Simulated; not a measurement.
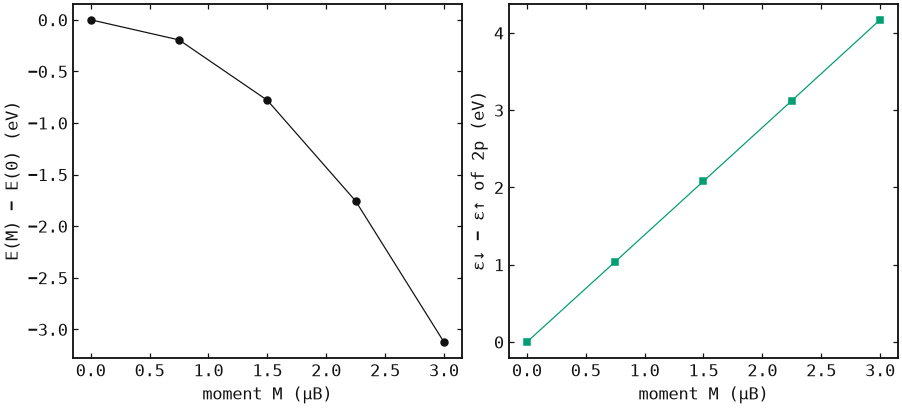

For N in [He] 2s2 2p3, the spin moment of the 2p shell is fixed at a series of values. Theory: scalar-relativistic Kohn-Sham, PBE, spin-polarised, spherical densities, point nucleus (computed with the in-house radial solver). The plot shows the energy and the exchange splitting.

What is the spin-polarisation energy, and which exchange integral follows?

Answer. The energy falls with the moment, to −3.12 eV at M = 3 μB, the largest moment run, in line with Hund's first rule (at fractional spins the functional's fractional-spin error adds to the fall). A fit E = −I M²/4 gives an exchange integral I of about 1.4 eV, and the exchange splitting grows nearly in proportion to M, to 4.17 eV (1.4 eV per μB).

Time and hardware: 5 timed runs behind this needed 0.1 to 0.11 s of wall time each (median 0.11 s), on one thread (processor not recorded).
